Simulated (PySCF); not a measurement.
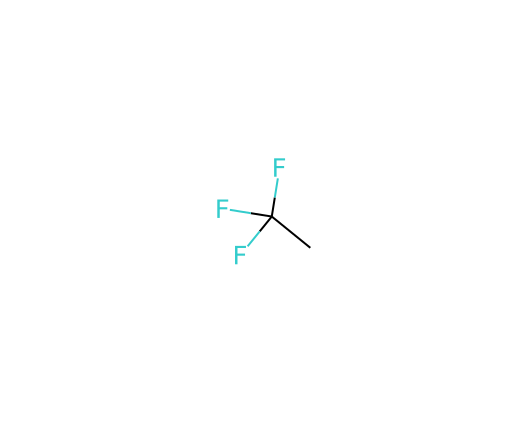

Source: calculation with PySCF.

**Give its SMILES.**

CC(F)(F)F

**What is the molecular formula?**

C2H3F3.

The PBE0-D3(BJ)/def2-SVP geometry optimisation behind this (8 atoms in its input) took 14 s of wall time on one thread (processor not recorded).
